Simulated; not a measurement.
# AlIn2As3: one candidate of a structure search, part 2 of 3

The task: take a trial cell of AlIn2As3 to zero force and stress.

DFT PBE, scalar-relativistic, plane waves, PAW. Earlier steps stand in the parts before.

## 3. Rough relaxation on the coarse mesh

input.yaml

```yaml
crystal:
  lattice:
    - [-2.01210976, 2.01210976, 8.53665872]
    - [2.01210976, -2.01210976, 8.53665872]
    - [2.01210976, 2.01210976, -8.53665872]
  atoms:
    - { symbol: Al, position: [0.0, 0.0, 0.0] }
    - { symbol: In, position: [0.66666667, 0.66666667, 0.0] }
    - { symbol: In, position: [0.33333333, 0.33333333, 0.0] }
    - { symbol: As, position: [0.41666667, 0.91666667, 0.5] }
    - { symbol: As, position: [0.08333333, 0.58333333, 0.5] }
    - { symbol: As, position: [0.75, 0.25, 0.5] }
basis:
  ecutwfc: 420
kpoints:
  mp_grid: { grid: [6, 6, 6] }
hamiltonian:
  xc: pbe
scf:
  occupations: { method: gaussian, width: 0.1 }
  lower_state_search: "off"
output:
  forces: true
  stress: true
  eigenvalues: true
relax:
  adjacent_minimum: "off"
  f_tol: 0.04
  max_steps: 70
  cell: { stress_tol: 0.4 }
```

Started as:

```
dft run input.yaml --threads 1 --pin off --max-ram 2560MiB --backend cpu --events-out ev --progress --plain --runs-dir out
```

The log of the run:

```text
Warning: RAYON_NUM_THREADS=1 ignored (pool sized by the plan → 1); use --threads N
basis.fft_grid_basis auto: the FFT boxes are laid along the combinations [[1, 0, 1], [0, 1, 1], [0, 0, 1]] of the cell's own vectors, 4.024, 4.024 and 8.998 Å long. The dense box has 27×27×64 points. Along the cell's own vectors, as sized, it would have 64×64×64, 5.62 times as many. Of the 8 symmetry operations that the crystal satisfies within crystal.symmetry.tolerance (time reversal apart; of a slab, those that keep its plane) the dense box along the cell's own vectors carries 8, and the one as laid loses 6 of those. basis.fft_grid_basis: typed keeps the cell's own vectors: state it where this run's energies or levels are differenced outside the engine with another run's, or held beside a run that keeps those vectors.
Engine: dft, x86_64-unknown-linux-gnu
Pseudopotentials: kind: paw
Pseudopotential: Al, paw, valence charge 3, recommended cutoff 420 eV (normal), Al.paw
Pseudopotential: In, paw, valence charge 13, recommended cutoff 420 eV (normal), In.paw
Pseudopotential: As, paw, valence charge 15, recommended cutoff 420 eV (normal), As.paw
Functional definition: PBE
  parameter kappa = 0.804
  parameter beta = 0.06672455060314922
  exchange = pbe_x(kappa = kappa, mu = beta*pi^2/3)
  correlation = pbe_c(beta = beta)
Crystal: 6 atoms, lattice volume = 138.246 Å³
Basis set: ecut = 420 eV, 2705 PW (Γ), FFT grids on a1+a3, a2+a3, a3, exchange–correlation on 54×54×128 points (8 copies of the dense FFT grid, shifted against one another)
Bands: 45, of which v1, the nominal top of the filled ones, is band 37 counted from 1 (36 counted from 0)
Symmetry: 8 space group operations
Space group: I-4m2 (ITA 119), of the structure as read, at distance tolerance 5.2e-5 Å
k-points: 30 of 216 (time reversal used)
Non-local potential: Al, projectors of the file, l = 0: 2, l = 1: 2, l = 2: 1
Non-local potential: In, projectors of the file, l = 0: 2, l = 1: 2, l = 2: 2, l = 3: 2
Non-local potential: As, projectors of the file, l = 0: 2, l = 1: 2, l = 2: 3, l = 3: 1
PAW form: soft (Blöchl's): semilocal exchange-correlation on the pseudo side does not see the compensation charge
PAW one-centre angular grid: Al, 110 points (default); XC on 64 Gauss nodes
PAW one-centre angular grid: In, 590 points (default); XC on 64 Gauss nodes
PAW one-centre angular grid: As, 590 points (default); XC on 64 Gauss nodes
Initial density: superposition of atomic densities (neutral atoms: chi_scale 0, normalization atom), corrected by the library's trained network
Initial wavefunctions: pseudopotential atomic-orbital guess
Functional: x = pbe(κ = 0.804, μ = 0.2195149727645171), c = pbe(β = 0.06672455060314922)
SCF iter   1: F=—  HF=-26302.143379 eV  |F-HF|=—  |Δ(HF+E_count)|=         —  Δρ=1.57e-3  dr2=6.30e-3  ethr=1.77e-3  ⟨swp⟩=7.7  Hψ=5806  notcnv=0
preconditioner: auto → Resta (q_TF=auto, 2.458 Å⁻¹)  ε∞=3.4  [insulator: Δε(μ)=1.107 eV  Ē_g=13.453 eV  σ=0.100 eV  W_gap=1.00  n_scr=42 (ndim 8)  ℏωp=20.9 eV  f_vac=0.032  D(μ)=0.00/eV (n_scr^D=0)  ε∞_Penn≈3.4]
SCF iter   2: F=—  HF=-26302.140903 eV  |F-HF|=—  |Δ(HF+E_count)|=   2.48e-3  Δρ=7.17e-4  dr2=1.44e-3  ethr=8.52e-6  ⟨swp⟩=2.0  Hψ=1765  notcnv=0
SCF iter   3: F=—  HF=-26302.140635 eV  |F-HF|=—  |Δ(HF+E_count)|=   2.68e-4  Δρ=1.94e-4  dr2=1.28e-4  ethr=1.94e-6  ⟨swp⟩=2.0  Hψ=1627  notcnv=0
SCF iter   4: F=—  HF=-26302.140629 eV  |F-HF|=—  |Δ(HF+E_count)|=   5.39e-6  Δρ=8.50e-5  dr2=1.90e-5  ethr=1.73e-7  ⟨swp⟩=2.0  Hψ=2388  notcnv=0
SCF iter   5: F=—  HF=-26302.140647 eV  |F-HF|=—  |Δ(HF+E_count)|=   1.74e-5  Δρ=3.28e-5  dr2=2.15e-6  ethr=2.57e-8  ⟨swp⟩=2.0  Hψ=2388  notcnv=0
SCF iter   6: F=—  HF=-26302.140649 eV  |F-HF|=—  |Δ(HF+E_count)|=   2.50e-6  Δρ=1.09e-5  dr2=2.71e-7  ethr=2.90e-9  ⟨swp⟩=2.0  Hψ=2388  notcnv=0
SCF iter   7: F=-26302.140650 eV  HF=-26302.140650 eV  |F-HF|=2.12e-8  |Δ(HF+E_count)|=   2.42e-7  Δρ=3.37e-6  dr2=1.54e-8  ethr=1.35e-10  ⟨swp⟩=8.5  Hψ=6286  notcnv=0
SCF 1 converged in 7 iterations: F = -26302.140650 eV  dr2 = 1.54e-8
relax step   1: F+E_penalty+E_count = -26302.14064964 eV  Δ(F+E_penalty+E_count) = +0.000e0 eV  max|allowed force component| = 1.942e0 eV/Å  Δτ_max = 0.0000 Å  P = +14.960 GPa  Ω = 138.246 Å³  (7 SCF iters, dr2 threshold 1.00e-7 eV, accepted)
Crystal: 6 atoms, lattice volume = 159.352 Å³
Basis set: ecut = 420 eV, 3097 PW (Γ), FFT grids on a1+a3, a2+a3, a3, exchange–correlation on 54×54×128 points (8 copies of the dense FFT grid, shifted against one another)
Initial density: handed on by an earlier stage of this run
Initial wavefunctions: those handed on with the density
iter 1 solved again at ethr=1.83e-4 eV; its pass at ethr=3.10e-3 eV (dr2=1.35e-1 eV) is discarded
SCF iter   1: F=—  HF=-26303.419032 eV  |F-HF|=—  |Δ(HF+E_count)|=         —  Δρ=9.60e-3  dr2=1.36e-1  ethr=1.83e-4  ⟨swp⟩=1.9  Hψ=7892  notcnv=0
preconditioner: auto → Resta (q_TF=auto, 2.401 Å⁻¹)  ε∞=3.3  [insulator: Δε(μ)=0.274 eV  Ē_g=12.799 eV  σ=0.100 eV  W_gap=0.94  n_scr=42 (ndim 8)  ℏωp=19.5 eV  f_vac=0.095  D(μ)=0.02/eV (n_scr^D=0)  ε∞_Penn≈3.3]
SCF iter   2: F=—  HF=-26303.405376 eV  |F-HF|=—  |Δ(HF+E_count)|=   1.37e-2  Δρ=5.12e-3  dr2=3.84e-2  ethr=1.83e-4  ⟨swp⟩=2.2  Hψ=1999  notcnv=0
SCF iter   3: F=—  HF=-26303.410573 eV  |F-HF|=—  |Δ(HF+E_count)|=   5.20e-3  Δρ=1.22e-3  dr2=3.87e-3  ethr=5.19e-5  ⟨swp⟩=2.0  Hψ=2447  notcnv=0
SCF iter   4: F=—  HF=-26303.410122 eV  |F-HF|=—  |Δ(HF+E_count)|=   4.51e-4  Δρ=4.94e-4  dr2=5.59e-4  ethr=5.23e-6  ⟨swp⟩=2.0  Hψ=2460  notcnv=0
SCF iter   5: F=—  HF=-26303.410811 eV  |F-HF|=—  |Δ(HF+E_count)|=   6.88e-4  Δρ=1.53e-4  dr2=5.70e-5  ethr=7.55e-7  ⟨swp⟩=2.0  Hψ=1711  notcnv=0
SCF iter   6: F=—  HF=-26303.410911 eV  |F-HF|=—  |Δ(HF+E_count)|=   1.00e-4  Δρ=5.12e-5  dr2=5.72e-6  ethr=7.70e-8  ⟨swp⟩=2.0  Hψ=2461  notcnv=0
SCF iter   7: F=—  HF=-26303.410916 eV  |F-HF|=—  |Δ(HF+E_count)|=   5.17e-6  Δρ=2.01e-5  dr2=1.30e-6  ethr=7.73e-9  ⟨swp⟩=2.0  Hψ=2461  notcnv=0
SCF iter   8: F=-26303.410917 eV  HF=-26303.410917 eV  |F-HF|=9.92e-8  |Δ(HF+E_count)|=   6.18e-7  Δρ=6.72e-6  dr2=7.39e-8  ethr=8.11e-10  ⟨swp⟩=7.4  Hψ=6136  notcnv=0
SCF 2 converged in 8 iterations: F = -26303.410917 eV  dr2 = 7.39e-8
relax step   2: F+E_penalty+E_count = -26303.41091695 eV  Δ(F+E_penalty+E_count) = -1.270e0 eV  max|allowed force component| = 8.407e-2 eV/Å  Δτ_max = 0.1709 Å  P = +1.692 GPa  Ω = 159.352 Å³  energy of the carried Pulay correction = -4.942e-3 eV  (8 SCF iters, dr2 threshold 6.00e-7 eV, accepted)
Crystal: 6 atoms, lattice volume = 163.180 Å³
Basis set: ecut = 420 eV, 3183 PW (Γ), FFT grids on a1+a3, a2+a3, a3, exchange–correlation on 54×54×128 points (8 copies of the dense FFT grid, shifted against one another)
iter 1 solved again at ethr=4.03e-6 eV; its pass at ethr=3.10e-3 eV (dr2=2.98e-3 eV) is discarded
SCF iter   1: F=—  HF=-26303.434376 eV  |F-HF|=—  |Δ(HF+E_count)|=         —  Δρ=1.21e-3  dr2=2.99e-3  ethr=4.03e-6  ⟨swp⟩=2.0  Hψ=7601  notcnv=0
preconditioner: auto → Resta (q_TF=auto, 2.391 Å⁻¹)  ε∞=3.3  [insulator: Δε(μ)=0.149 eV  Ē_g=12.694 eV  σ=0.100 eV  W_gap=0.69  n_scr=42 (ndim 8)  ℏωp=19.3 eV  f_vac=0.072  D(μ)=0.09/eV (n_scr^D=0)  ε∞_Penn≈3.3]
SCF iter   2: F=—  HF=-26303.433927 eV  |F-HF|=—  |Δ(HF+E_count)|=   4.50e-4  Δρ=6.51e-4  dr2=7.60e-4  ethr=4.03e-6  ⟨swp⟩=1.8  Hψ=1406  notcnv=0
SCF iter   3: F=—  HF=-26303.433940 eV  |F-HF|=—  |Δ(HF+E_count)|=   1.29e-5  Δρ=1.89e-4  dr2=9.77e-5  ethr=1.03e-6  ⟨swp⟩=2.0  Hψ=2299  notcnv=0
SCF iter   4: F=—  HF=-26303.433878 eV  |F-HF|=—  |Δ(HF+E_count)|=   6.21e-5  Δρ=7.08e-5  dr2=1.16e-5  ethr=1.32e-7  ⟨swp⟩=2.0  Hψ=2461  notcnv=0
SCF iter   5: F=—  HF=-26303.433889 eV  |F-HF|=—  |Δ(HF+E_count)|=   1.16e-5  Δρ=2.57e-5  dr2=1.89e-6  ethr=1.56e-8  ⟨swp⟩=2.0  Hψ=2461  notcnv=0
SCF iter   6: F=-26303.433892 eV  HF=-26303.433891 eV  |F-HF|=2.92e-7  |Δ(HF+E_count)|=   2.32e-6  Δρ=1.06e-5  dr2=2.47e-7  ethr=8.11e-10  ⟨swp⟩=7.2  Hψ=6222  notcnv=0
SCF 3 converged in 6 iterations: F = -26303.433892 eV  dr2 = 2.47e-7
relax step   3: F+E_penalty+E_count = -26303.43389179 eV  Δ(F+E_penalty+E_count) = -2.297e-2 eV  max|allowed force component| = 4.682e-2 eV/Å  Δτ_max = 0.0182 Å  P = +0.316 GPa  Ω = 163.180 Å³  energy of the carried Pulay correction = -5.765e-3 eV  (6 SCF iters, dr2 threshold 6.00e-7 eV, accepted)
Crystal: 6 atoms, lattice volume = 164.006 Å³
iter 1 solved again at ethr=2.96e-7 eV; its pass at ethr=3.10e-3 eV (dr2=2.19e-4 eV) is discarded
SCF iter   1: F=—  HF=-26303.435207 eV  |F-HF|=—  |Δ(HF+E_count)|=         —  Δρ=4.23e-4  dr2=2.00e-4  ethr=2.96e-7  ⟨swp⟩=3.9  Hψ=7235  notcnv=0
preconditioner: auto → Resta (q_TF=auto, 2.389 Å⁻¹)  ε∞=3.3  [insulator: Δε(μ)=0.116 eV  Ē_g=12.669 eV  σ=0.100 eV  W_gap=0.57  n_scr=42 (ndim 8)  ℏωp=19.2 eV  f_vac=0.070  D(μ)=0.12/eV (n_scr^D=0)  ε∞_Penn≈3.3]
SCF iter   2: F=—  HF=-26303.435178 eV  |F-HF|=—  |Δ(HF+E_count)|=   2.92e-5  Δρ=2.16e-4  dr2=5.93e-5  ethr=2.71e-7  ⟨swp⟩=2.4  Hψ=2008  notcnv=0
SCF iter   3: F=—  HF=-26303.435118 eV  |F-HF|=—  |Δ(HF+E_count)|=   5.99e-5  Δρ=4.04e-5  dr2=3.95e-6  ethr=8.01e-8  ⟨swp⟩=2.1  Hψ=2380  notcnv=0
SCF iter   4: F=—  HF=-26303.435119 eV  |F-HF|=—  |Δ(HF+E_count)|=   4.96e-7  Δρ=1.54e-5  dr2=5.83e-7  ethr=5.34e-9  ⟨swp⟩=2.0  Hψ=2461  notcnv=0
SCF iter   5: F=-26303.435119 eV  HF=-26303.435119 eV  |F-HF|=1.80e-7  |Δ(HF+E_count)|=   4.83e-7  Δρ=6.88e-6  dr2=1.06e-7  ethr=1.85e-10  ⟨swp⟩=6.2  Hψ=5911  notcnv=0
SCF 4 converged in 5 iterations: F = -26303.435119 eV  dr2 = 1.06e-7
relax step   4: F+E_penalty+E_count = -26303.43511939 eV  Δ(F+E_penalty+E_count) = -1.228e-3 eV  max|allowed force component| = 1.023e-2 eV/Å  Δτ_max = 0.0057 Å  P = +0.030 GPa  Ω = 164.006 Å³  energy of the carried Pulay correction = -5.940e-3 eV  (5 SCF iters, dr2 threshold 1.37e-7 eV, accepted)
Basis set: ecut = 420 eV, 3183 PW (Γ), FFT grids on a1+a3, a2+a3, a3, exchange–correlation on 60×60×128 points (8 copies of the dense FFT grid, shifted against one another)
Initial wavefunctions: pseudopotential atomic-orbital guess (no wavefunctions were taken with the density)
iter 1 solved again at ethr=4.91e-7 eV; its pass at ethr=3.10e-3 eV (dr2=3.63e-4 eV) is discarded
SCF iter   1: F=—  HF=-26303.442591 eV  |F-HF|=—  |Δ(HF+E_count)|=         —  Δρ=2.04e-4  dr2=1.02e-5  ethr=4.91e-7  ⟨swp⟩=2.6  Hψ=8223  notcnv=0
preconditioner: auto → Resta (q_TF=auto, 2.389 Å⁻¹)  ε∞=3.3  [insulator: Δε(μ)=0.117 eV  Ē_g=12.669 eV  σ=0.100 eV  W_gap=0.57  n_scr=42 (ndim 8)  ℏωp=19.2 eV  f_vac=0.069  D(μ)=0.12/eV (n_scr^D=0)  ε∞_Penn≈3.3]
SCF iter   2: F=—  HF=-26303.442803 eV  |F-HF|=—  |Δ(HF+E_count)|=   2.12e-4  Δρ=1.02e-4  dr2=2.32e-6  ethr=1.37e-8  ⟨swp⟩=3.0  Hψ=2461  notcnv=0
SCF iter   3: F=—  HF=-26303.442858 eV  |F-HF|=—  |Δ(HF+E_count)|=   5.47e-5  Δρ=2.49e-5  dr2=1.77e-7  ethr=3.14e-9  ⟨swp⟩=2.0  Hψ=2011  notcnv=0
SCF iter   4: F=—  HF=-26303.442860 eV  |F-HF|=—  |Δ(HF+E_count)|=   2.84e-6  Δρ=2.12e-6  dr2=8.57e-9  ethr=2.39e-10  ⟨swp⟩=2.0  Hψ=2461  notcnv=0
SCF iter   5: F=-26303.442860 eV  HF=-26303.442860 eV  |F-HF|=7.04e-9  |Δ(HF+E_count)|=   2.11e-9  Δρ=9.81e-7  dr2=1.80e-9  ethr=5.19e-12  ⟨swp⟩=5.4  Hψ=5250  notcnv=0
SCF 5 converged in 5 iterations: F = -26303.442860 eV  dr2 = 1.80e-9
relax step   5: F+E_penalty+E_count = -26303.44286046 eV  Δ(F+E_penalty+E_count) = -7.741e-3 eV  max|allowed force component| = 1.071e-2 eV/Å  Δτ_max = 0.0000 Å  P = +0.066 GPa  Ω = 164.006 Å³  stress off target by 7.50e-2 GPa  SCF on the basis re-selected at this cell (its energy is not comparable with the rows above)  (5 SCF iters)
basis re-selected at this cell: Δ(F+E_penalty+E_count) = -7.741e-3 eV, ΔP = +0.036 GPa vs the last step (what re-selecting the basis moved, of the pressure what is left beyond the Pulay correction that the steps carried, after the strain that the cell walked since its last selection, with what the two solves' SCF thresholds leave and, on support functions, any second-order correction that the steps lacked; it is no measure of the basis error at this ecutwfc). The dense FFT grid was sized anew with the basis: this SCF ran on 30×30×64 points, the steps before it on 27×27×64, so part of this shift can come from that change (see relax.cell in the input reference). This SCF's stress stands 7.50e-2 GPa from its target on what of the cell is left free (relax.cell.stress_tol is 4.00e-1 GPa) and its largest allowed force component is 1.07e-2 eV/Å (relax.f_tol is 4.00e-2 eV/Å): within both
SCF converged after 5 iterations
Free energy (F): -26303.442860 eV
Harris-Foulkes:  -26303.442860 eV  (|F-HF|=7.04e-9)
Internal energy: -26303.442263 eV  (E = F + TS)
E sigma→0 (E₀):  -26303.442562 eV
Entropy (-TS):   -0.000597 eV (-0.100 meV/atom)
Fermi energy:    6.921427 eV
--- Per-component energies (eV) ---
  E_band       = -932.987931
  E_kinetic    = 816.581629
  E_local      = -9014.811667  (includes V_loc(G=0)·N_el)
  E_nonlocal   = -1266.829110
  E_hartree    = 4456.241262
  E_xc         = -706.358985
  E_vxc        = -463.274409  (∫ρ·V_xc dr)
  E_paw        = -14284.460074  (= ΣΔE_a)
  E_vpaw       = 82.861995  (= ΣTr[D̂ρ^β])
  E_aug_tail   = 0.000076  (compensation charges beyond the density's cutoff)
  E_ewald      = -6303.805394
  E_smearing   = -0.000597  (= −TS)
  E_closure    = 0.000000  (closes the sum)
  Σ components = -26303.442860   (vs F -26303.442860, Δ=0.00e0)
--- Forces (eV/Å), atoms counted from 1 ---
  atom   1  Al     0.00000000     0.00000000     0.00000000
  atom   2  In     0.00000000    -0.00000000     0.00353539
  atom   3  In     0.00000000     0.00000000    -0.00353539
  atom   4  As    -0.00000000    -0.00000000     0.01070892
  atom   5  As    -0.00000000     0.00000000    -0.01070892
  atom   6  As    -0.00000000     0.00000000     0.00000000
  max |Σ_I F_I| component: 1.85e-17 eV/Å
--- Stress (GPa, compression-positive) ---
        0.075014       0.000000       0.000000
        0.000000       0.075014       0.000000
        0.000000       0.000000       0.048060
  P = ⅓ Tr σ = 0.0660 GPa (0.660 kbar)
--- Band table (eV; the first three rows and the last of 30) ---
  k-point 0: bands = ["-27.9842", "-27.9842", "-27.9800", "-27.9765", "-27.9697", "-27.9526", "-27.9526", "-27.9508", "-27.9507", "-27.9364", "-27.9361", "-27.9361", "-27.9359", "-27.9320", "-27.9319", "-7.5012", "-7.4260", "-7.3580", "-7.3580", "-7.3241", "-7.3241", "-7.2867", "-7.2760", "-7.2698", "-7.2620", "-4.7672", "-3.5711", "-3.5685", "2.0678", "2.5438", "4.7222", "4.7222", "5.2913", "5.2913", "6.6416", "6.8410", "6.8410", "6.9577", "8.6134", "8.8220", "9.3149", "9.8283", "10.8005", "10.8005", "10.8289"]
  k-point 1: bands = ["-27.9842", "-27.9842", "-27.9799", "-27.9763", "-27.9698", "-27.9528", "-27.9526", "-27.9507", "-27.9506", "-27.9365", "-27.9362", "-27.9362", "-27.9358", "-27.9318", "-27.9317", "-7.4914", "-7.4131", "-7.3884", "-7.3524", "-7.3370", "-7.3334", "-7.2777", "-7.2768", "-7.2694", "-7.2689", "-4.4295", "-3.4171", "-3.3762", "1.7952", "2.1675", "4.1051", "4.2240", "4.4575", "5.2471", "5.2489", "6.0129", "6.1315", "9.1472", "9.7960", "9.8658", "10.2474", "10.2956", "10.6774", "11.6264", "11.8316"]
  k-point 2: bands = ["-27.9843", "-27.9843", "-27.9797", "-27.9759", "-27.9699", "-27.9531", "-27.9524", "-27.9503", "-27.9503", "-27.9368", "-27.9363", "-27.9363", "-27.9357", "-27.9315", "-27.9314", "-7.5104", "-7.4249", "-7.4091", "-7.3359", "-7.3276", "-7.3258", "-7.2919", "-7.2890", "-7.2603", "-7.2596", "-3.5906", "-3.1405", "-2.9914", "1.5245", "1.5923", "2.3142", "3.6017", "3.6267", "5.0296", "5.0572", "5.2254", "5.4159", "8.7234", "8.9263", "9.1084", "9.8261", "11.9159", "12.3689", "12.8154", "13.4684"]
  k-point 29: bands = ["-27.9842", "-27.9842", "-27.9800", "-27.9765", "-27.9697", "-27.9526", "-27.9526", "-27.9508", "-27.9507", "-27.9364", "-27.9361", "-27.9361", "-27.9359", "-27.9320", "-27.9319", "-7.4987", "-7.4297", "-7.3584", "-7.3584", "-7.3236", "-7.3236", "-7.2877", "-7.2745", "-7.2698", "-7.2620", "-4.4895", "-4.3593", "-2.9640", "1.2768", "4.1122", "4.5485", "4.5485", "4.6809", "5.9238", "5.9238", "6.2362", "6.2362", "8.2333", "8.8173", "9.2917", "9.3671", "9.7427", "9.9860", "11.8992", "11.8992"]
--- Relaxed structure (4 steps of the walk, 4 accepted, 1 SCFs on fresh bases) ---
  F+E_penalty+E_count = -26303.44286046 eV   max|allowed force component| = 1.071e-2 eV/Å   (the final SCF, on the basis selected at the relaxed cell)
  cell:  # Å, volume = 164.0064 Å³
    - [-2.12930207565525, 2.12930207565525, 9.043284791218571]
    - [2.12930207565525, -2.12930207565525, 9.043284791218571]
    - [2.12930207565525, 2.12930207565525, -9.043284791218571]
  atoms:
    - { symbol: Al, position: [3.386811969560229e-20, 3.386811969560528e-20, 3.0390129281165425e-33] }
    - { symbol: In, position: [0.6624844800420576, 0.6624844800420576, -2.8946040511861545e-33] }
    - { symbol: In, position: [0.33751551995794243, 0.33751551995794243, 3.637667264036704e-33] }
    - { symbol: As, position: [0.42594182222805727, 0.9259418222280574, 0.5000000000000001] }
    - { symbol: As, position: [0.07405817777194286, 0.5740581777719428, 0.5] }
    - { symbol: As, position: [0.7500000000000001, 0.24999999999999994, 0.5000000000000001] }
```

It took 55 s on 1 thread of Intel Xeon 6975P-C (Granite Rapids), shared host; peak memory 0.54 GiB.

The steps of the relaxation:

```
step  E - E(step 1) (eV/cell)  largest force component (eV/Å)  pressure (GPa)  volume (Å³)
   1                   0.0000                          1.9416           14.96       138.25
   2                  -1.2703                          0.0841            1.69       159.35
   3                  -1.2932                          0.0468            0.32       163.18
   4                  -1.2945                          0.0102            0.03       164.01
   5                  -1.3022                          0.0107            0.07       164.01
```

Step 1 is the start. Step 5 repeats the geometry before it on a plane-wave basis chosen anew for that cell, so its energy need not be comparable with the rows above.

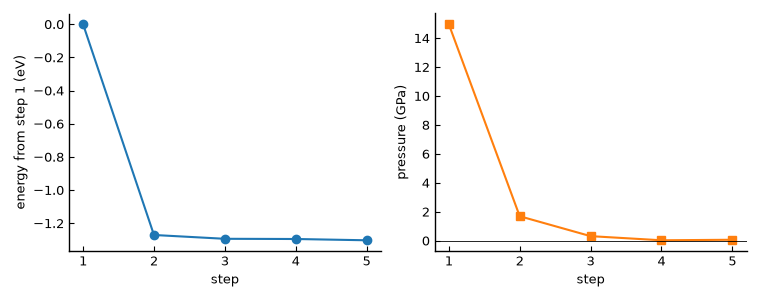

Energy and pressure along the relaxation.

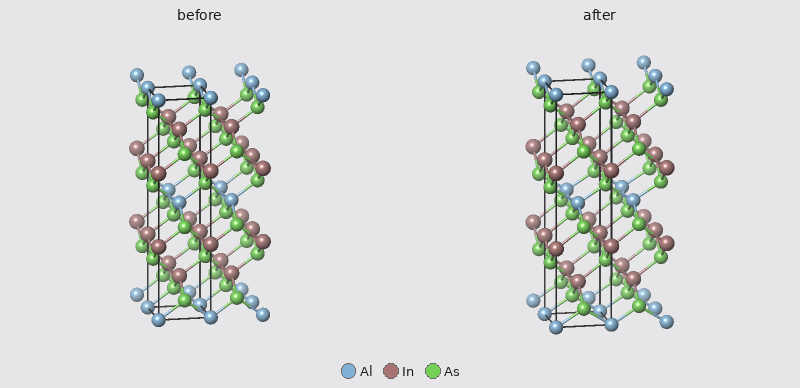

The structure before (left) and after (right) the relaxation, drawn at the same scale.

Lengths and angles in the start's conventional setting:

|  | before | after | change |
| --- | --- | --- | --- |
| a (Å) | 4.024 | 4.259 | +5.8 % |
| b (Å) | 4.024 | 4.259 | +5.8 % |
| c (Å) | 17.073 | 18.087 | +5.9 % |
| volume (Å³/atom) | 23.04 | 27.33 | +18.6 % |
| shortest distance (Å) | 2.464 | 2.516 | +2.1 % |
| space group (0.01 Å) | I-4m2 | I-4m2 | same |

The run keeps the 8 symmetry operations of the start, so it could not have lowered the symmetry.

(Continued in part 3 of 3.)
